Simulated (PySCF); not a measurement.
**C$_{6}$H$_{14}$Si$_{3}$: density, localisation and related maps**

The calculation's input:

```
{"job": {"kind": "nmr", "xc": "PBE0", "basis": "pcSseg-1"}, "charge": 0, "multiplicity": 1}
C     -2.302514     2.083581     0.310331
C     -1.534117     0.840273    -0.027473
C     -0.247470     0.892024    -0.375530
Si     0.840070    -0.572947    -0.811173
C      2.289003    -0.716308     0.423250
Si     3.390808     0.818782     0.571236
C     -0.164483    -2.165559    -0.751712
C     -1.446601    -2.236291    -0.403940
Si    -2.512588    -0.770439     0.081876
H     -3.178106     2.170360    -0.332224
H     -2.658884     2.034631     1.339080
H     -1.691222     2.977729     0.194433
H      0.234968     1.866546    -0.412565
H      1.376223    -0.404575    -2.178574
H      2.909082    -1.562991     0.127006
H      1.893644    -0.962541     1.409670
H      3.967986     1.143941    -0.735288
H      4.477914     0.555975     1.521161
H      2.614941     1.961484     1.058242
H      0.357521    -3.080965    -1.016364
H     -1.939182    -3.204601    -0.394080
H     -3.675948    -0.690802    -0.819529
H     -3.005798    -0.950323     1.459885
```

Command:

```sh
OMP_NUM_THREADS=1 python probes_run.py task.json out
```

Geometry: GFN2-xTB.

Method: PBE0/pcSseg-1, SCF density, gas phase, non-relativistic in PySCF 2.14.0.

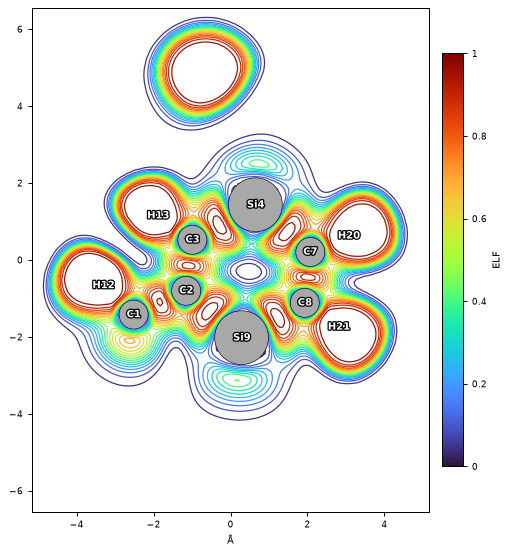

Figure 1. Electron localisation function on the plane of atoms Si4, C3 and H13. Grey discs cover the atomic cores.

**What do the fields say about this system?**

- Atoms in the plane: C, Si and H.
- C–C (1.33 Å): the ELF peaks at about 0.95 between the atoms; a short, multiple covalent bond.
- C–Si (1.88 Å): the ELF peaks at about 0.95 between the atoms; localised, covalent bonding.
- C–H (1.09 Å): the ELF climbs to about 1 towards the hydrogen, as it does in any bond to H; an ordinary covalent bond to hydrogen.
- C–C (1.50 Å): the ELF peaks at about 0.95 between the atoms: a covalent bond.

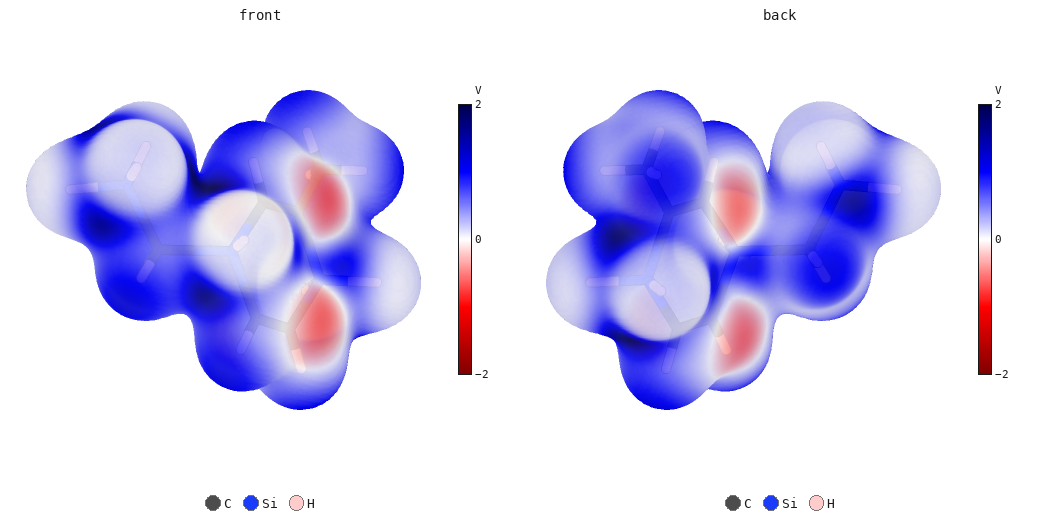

Figure 2. The electrostatic potential painted on the density surface at 0.004 e/bohr³, seen from the front and from behind; red is negative and blue positive.

**Describe the electrostatic potential map.**

The most negative region (about −0.6 V, or −14 kcal/mol for a unit charge) lies over the π face of C2, C3, C7 and C8, the most positive (about +1.8 V, or +42 kcal/mol for a unit charge) over Si4, Si6 and Si9.

The PBE0/pcSseg-1 NMR shielding run behind this (23 atoms in its input) took 2.1 min (wall time) on one thread of Arm Neoverse N1, with a peak memory of 1.1 GiB. The host was shared with other jobs, which can slow a run.
